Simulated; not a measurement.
**Run report: AlGaAs$_{2}$, single-point calculation**

- system: AlGaAs$_{2}$ (R-3m, 4 atoms in the cell)
- method: DFT, r2SCAN, dispersion d3bj, plane waves, PAW, no spin polarisation

The structure was built on a prototype by a generator; it need not be a known phase. The geometry comes from this level: r2SCAN. It belongs to a series of runs on one base structure; here: hamiltonian.dispersion = d3bj. Figures and captions count atoms from 1; the log counts them from 0 in places.

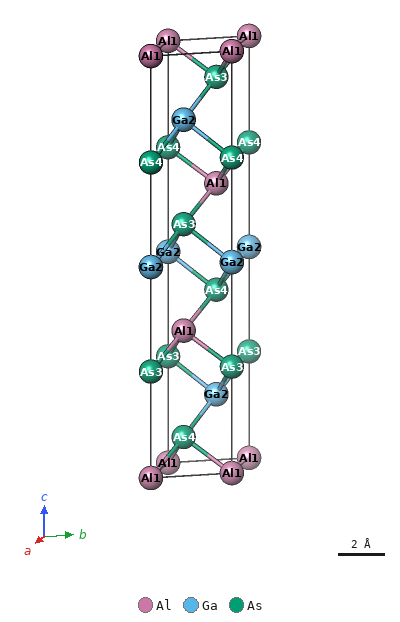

Figure 1. The input geometry (ball-and-stick view of the cell 3 times as large as that of the calculation, set on its symmetry axes, seen slightly off an axis; atoms are numbered from 1 in the order of the input). An atom can appear more than once, as a periodic image. Near neighbours in the periodic cell (some may lie outside the picture): Al has 6 As at 2.63 Å; Ga has 6 As at 2.68 Å; As has 3 Al at 2.63 Å and 3 Ga at 2.68 Å.

### Input file
```yaml
crystal:
  lattice:
    - [1.8584258963, 1.0729626915, 6.2356433369]
    - [-1.8584258963, 1.0729626915, 6.2356433369]
    - [0.0, -2.145925383, 6.2356433369]
  atoms:
    - { symbol: Al, position: [1.0, 0.0, 0.0] }
    - { symbol: Ga, position: [0.5, 0.5, 0.5] }
    - { symbol: As, position: [0.2522549748, 0.2522549748, 0.2522549748] }
    - { symbol: As, position: [0.7477450252, 0.7477450252, 0.7477450252] }
kpoints:
  mp_grid: { grid: [6, 6, 6] }
hamiltonian:
  xc: r2scan
  dispersion: d3bj
scf:
  occupations: { method: fermi_dirac, width: 0.02 }
  n_extra_bands: 5
output:
  forces: true
  stress: true
  eigenvalues: true
```

Command:
```bash
dft run input.yaml --threads 4 --pin off --max-ram 3686MiB --backend cpu --events-out ev --progress --plain --runs-dir out
```

### What the program printed
```
Warning: the engine holds no damping parameters fitted to this dispersion correction and functional, so the run takes those fitted to r2scan beside the three-body term, which d3bj leaves out (hamiltonian.dispersion, under Limitations)
basis.fft_grid_basis auto: the FFT boxes are laid along the combinations [[1, 0, -1], [0, 1, -1], [0, 0, 1]] of the cell's own vectors, 3.717, 3.717 and 6.595 Å long. The dense box has 30×30×50 points. Along the cell's own vectors, as sized, it would have 50×50×50, 2.78 times as many. Of the 12 symmetry operations that the crystal satisfies within crystal.symmetry.tolerance (time reversal apart; of a slab, those that keep its plane) the dense box along the cell's own vectors carries 12, and the one as laid loses 8 of those. basis.fft_grid_basis: typed keeps the cell's own vectors: state it where this run's energies or levels are differenced outside the engine with another run's, or held beside a run that keeps those vectors.
scf.n_extra_bands = 5 over 23 filled bands (N_el = 46.0): the run solves 28 bands
Engine: dft, aarch64-unknown-linux-gnu
Pseudopotentials: kind: paw
Pseudopotential: Al, paw, valence charge 3, recommended cutoff 500 eV (meta_gga), Al.paw
Pseudopotential: Ga, paw, valence charge 13, recommended cutoff 500 eV (meta_gga), Ga.paw
Pseudopotential: As, paw, valence charge 15, recommended cutoff 500 eV (meta_gga), As.paw
Functional definition: r2SCAN
  parameter k0 = 0.174
  parameter k1 = 0.065
  parameter a1 = 4.9479
  exchange = r2scan_x(k0 = k0, k1 = k1, a1 = a1)
  correlation = r2scan_c
Crystal: 4 atoms, lattice volume = 74.604 Å³
Basis set: ecut = 500 eV, 1895 PW (Γ), FFT grids on a1−a3, a2−a3, a3, exchange–correlation on 120×120×200 points (64 copies of the dense FFT grid, shifted against one another)
Bands: 28, of which v1, the nominal top of the filled ones, is band 23 counted from 1 (22 counted from 0)
Symmetry: 12 space group operations
Space group: R-3m (ITA 166), of the structure as read, at distance tolerance 4.2e-5 Å
k-points: 32 of 216
Non-local potential: Al, projectors of the file, l = 0: 2, l = 1: 2, l = 2: 1
Non-local potential: Ga, projectors of the file, l = 0: 2, l = 1: 2, l = 2: 3, l = 3: 1
Non-local potential: As, projectors of the file, l = 0: 2, l = 1: 2, l = 2: 3, l = 3: 1
PAW form: soft (Blöchl's): semilocal exchange-correlation on the pseudo side does not see the compensation charge
PAW frozen core: Al, regenerated for the run's functional (the file was generated under x = pbe(κ = 0.804, μ = 0.2195149727645171), c = pbe(β = 0.06672455060314922))
PAW frozen core: Ga, regenerated for the run's functional (the file was generated under x = pbe(κ = 0.804, μ = 0.2195149727645171), c = pbe(β = 0.06672455060314922))
PAW frozen core: As, regenerated for the run's functional (the file was generated under x = pbe(κ = 0.804, μ = 0.2195149727645171), c = pbe(β = 0.06672455060314922))
PAW one-centre angular grid: Al, 302 points (default); XC on 160 Gauss nodes
PAW one-centre angular grid: Ga, 590 points (default); XC on 160 Gauss nodes
PAW one-centre angular grid: As, 590 points (default); XC on 160 Gauss nodes
Initial density: superposition of atomic densities (neutral atoms: chi_scale 0, normalization atom), corrected by the library's trained network
Initial wavefunctions: pseudopotential atomic-orbital guess
Functional: x = r2scan, c = r2scan; τ floored in thin density (d = 2e-4 eV/Å³)
SCF iter   1: F=—  HF=-14061.067734 eV  |F-HF|=—  |Δ(HF+E_count)|=         —  Δρ=6.22e-3  dr2=2.32e-2  dr2_τ=8.26e-3  ethr=1.77e-3  ⟨swp⟩=6.4  Hψ=3832  notcnv=0
preconditioner: auto → Kerker (q_TF=auto, 2.517 Å⁻¹)  [metal: Δε(μ)=0.018 eV  Ē_g=13.183 eV  σ=0.020 eV  W_gap=0.22  n_scr=22 (ndim 8)  ℏωp=21.9 eV  f_vac=0.000  D(μ)=2.80/eV (n_scr^D=28)]
SCF iter   2: F=—  HF=-14061.124510 eV  |F-HF|=—  |Δ(HF+E_count)|=   5.68e-2  Δρ=3.05e-3  dr2=8.72e-3  dr2_τ=4.33e-5  ethr=5.04e-5  ⟨swp⟩=2.9  Hψ=2100  notcnv=0  defer=19
SCF iter   3: F=—  HF=-14061.123469 eV  |F-HF|=—  |Δ(HF+E_count)|=   1.04e-3  Δρ=1.99e-3  dr2=3.51e-3  dr2_τ=1.64e-5  ethr=1.90e-5  ⟨swp⟩=2.4  Hψ=1397  notcnv=0  defer=19
SCF iter   4: F=—  HF=-14061.122781 eV  |F-HF|=—  |Δ(HF+E_count)|=   6.89e-4  Δρ=5.12e-4  dr2=1.78e-4  dr2_τ=2.89e-6  ethr=7.63e-6  ⟨swp⟩=2.0  Hψ=1434  notcnv=0  defer=19
SCF iter   5: F=—  HF=-14061.122687 eV  |F-HF|=—  |Δ(HF+E_count)|=   9.36e-5  Δρ=2.27e-4  dr2=3.04e-5  dr2_τ=6.11e-7  ethr=3.87e-7  ⟨swp⟩=2.0  Hψ=1604  notcnv=0  defer=19
SCF iter   6: F=—  HF=-14061.122688 eV  |F-HF|=—  |Δ(HF+E_count)|=   1.36e-6  Δρ=5.71e-5  dr2=3.37e-6  dr2_τ=6.67e-8  ethr=6.61e-8  ⟨swp⟩=2.0  Hψ=1138  notcnv=0  defer=19
SCF iter   7: F=—  HF=-14061.122689 eV  |F-HF|=—  |Δ(HF+E_count)|=   1.83e-7  Δρ=1.63e-5  dr2=3.06e-7  dr2_τ=2.13e-9  ethr=7.33e-9  ⟨swp⟩=2.0  Hψ=1124  notcnv=0  defer=19
SCF iter   8: F=-14061.122689 eV  HF=-14061.122689 eV  |F-HF|=7.07e-9  |Δ(HF+E_count)|=   1.37e-7  Δρ=3.47e-6  dr2=2.59e-8  dr2_τ=1.08e-10  ethr=2.17e-10  ⟨swp⟩=7.3  Hψ=3445  notcnv=0
SCF 1 converged in 8 iterations: F = -14061.122689 eV  dr2 = 2.59e-8
  greatest PAW one-centre occupation: 0.999 electrons in one spin orbital (limit 2), on the As atom at site 3 (counted from 0), in its partial waves of l = 2
```

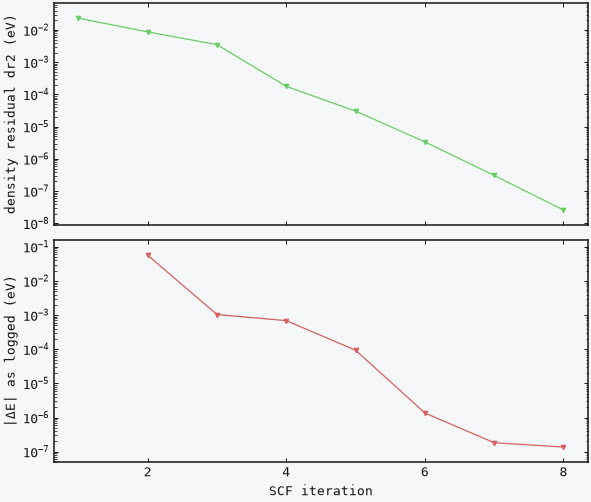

Figure 2. Convergence of the self-consistent field: density residual dr2 and size of the energy change against the SCF iteration. The residual falls at every step.

```
SCF converged after 8 iterations
Free energy (F): -14061.122689 eV
Harris-Foulkes:  -14061.122689 eV  (|F-HF|=7.07e-9)
Internal energy: -14061.118792 eV  (E = F + TS)
E sigma→0 (E₀):  -14061.120740 eV
Entropy (-TS):   -0.003897 eV (-0.974 meV/atom)
Fermi energy:    9.852694 eV
--- Per-component energies (eV) ---
  E_band       = -502.364300
  E_kinetic    = 345.260580
  E_local      = -5539.651034  (includes V_loc(G=0)·N_el)
  E_nonlocal   = -904.251651
  E_hartree    = 2915.262750
  E_xc         = -248.056189
  E_vxc        = -260.244413  (∫ρ·V_xc dr)
  E_paw        = -6171.648169  (= ΣΔE_a)
  E_vpaw       = 12.755280  (= ΣTr[D̂ρ^β])
  E_aug_tail   = -0.000054  (compensation charges beyond the density's cutoff)
  E_vtau       = 13.238841  (kinetic-family band-sum trace: ∫τ·v_τ [+ j·A + Jᵃ·Aᵃ] dr)
  E_ewald      = -4453.677814
  E_disp       = -0.729218  (pairwise vdW)
  E_core_change = -3.627993  (= ΣΔE_core)
  E_smearing   = -0.003897  (= −TS)
  E_closure    = 0.000000  (closes the sum)
  Σ components = -14061.122689   (vs F -14061.122689, Δ=0.00e0)
--- Forces (eV/Å), atoms counted from 1 ---
  atom   1  Al    -0.00000000     0.00000000    -0.00000000
  atom   2  Ga    -0.00000000     0.00000000     0.00000000
  atom   3  As    -0.00000000     0.00000000    -0.03401751
  atom   4  As     0.00000000    -0.00000000     0.03401751
  max |Σ_I F_I| component: 1.45e-19 eV/Å
--- Stress (GPa, compression-positive) ---
       -2.049581      -0.000000      -0.000000
       -0.000000      -2.049581      -0.000000
       -0.000000      -0.000000      -0.430965
  P = ⅓ Tr σ = -1.5100 GPa (-15.100 kbar)
--- Band table (eV; the first three rows and the last of 32) ---
  k-point 0: bands = ["-25.9691", "-25.9691", "-25.9683", "-25.9683", "-25.9499", "-25.9499", "-25.9468", "-25.9468", "-25.9379", "-25.9368", "-5.4885", "-5.4885", "-5.4564", "-5.4352", "-5.4352", "-3.9475", "-1.6112", "1.9976", "9.7282", "9.9459", "9.9459", "10.1323", "10.1323", "11.3387", "13.4424", "13.4424", "13.4996", "15.5900"]
  k-point 1: bands = ["-25.9692", "-25.9684", "-25.9682", "-25.9675", "-25.9500", "-25.9497", "-25.9473", "-25.9469", "-25.9373", "-25.9363", "-5.5146", "-5.4833", "-5.4502", "-5.4400", "-5.4313", "-3.5751", "-1.3591", "2.4441", "7.4830", "7.7171", "9.2365", "9.5376", "9.5627", "11.7766", "13.5383", "14.6206", "14.8812", "15.7318"]
  k-point 2: bands = ["-25.9694", "-25.9687", "-25.9664", "-25.9660", "-25.9501", "-25.9491", "-25.9486", "-25.9473", "-25.9360", "-25.9354", "-5.5674", "-5.4789", "-5.4544", "-5.4305", "-5.4173", "-2.5138", "-0.8438", "3.3968", "4.9812", "5.1718", "8.4133", "8.6291", "8.6550", "10.5596", "11.5385", "15.3165", "16.0269", "16.1340"]
  k-point 31: bands = ["-25.9689", "-25.9689", "-25.9686", "-25.9686", "-25.9487", "-25.9487", "-25.9479", "-25.9479", "-25.9374", "-25.9373", "-5.4883", "-5.4883", "-5.4545", "-5.4352", "-5.4352", "-3.1349", "-3.0813", "4.9285", "5.3981", "9.7931", "9.7931", "10.1616", "10.1616", "13.4599", "13.7048", "14.7684", "14.7684", "15.2812"]
```

### Summary

| quantity | value |
| --- | --- |
| outcome | converged |
| space group (tolerance 0.01 Å) | R-3m (166) |
| electrons treated | 46 |
| free energy | −14061.1227 eV |
| Fermi energy | 9.853 eV |
| band gap | none (metallic) |
| pressure | −1.51 GPa |
| largest force (length of the vector) | 0.034 eV/Å |
| hardware | 4 threads of Arm Neoverse N1, 112 GiB of memory available, shared host |
| wall time | 5.3 s (CPU time 20 s) |
| peak memory | 0.61 GiB |

### Remarks

Settings chosen away from the usual ones: hamiltonian.dispersion = d3bj. Notes on the run: the dispersion correction has no parameters fitted for this combination and takes those fitted for r2SCAN with other terms.
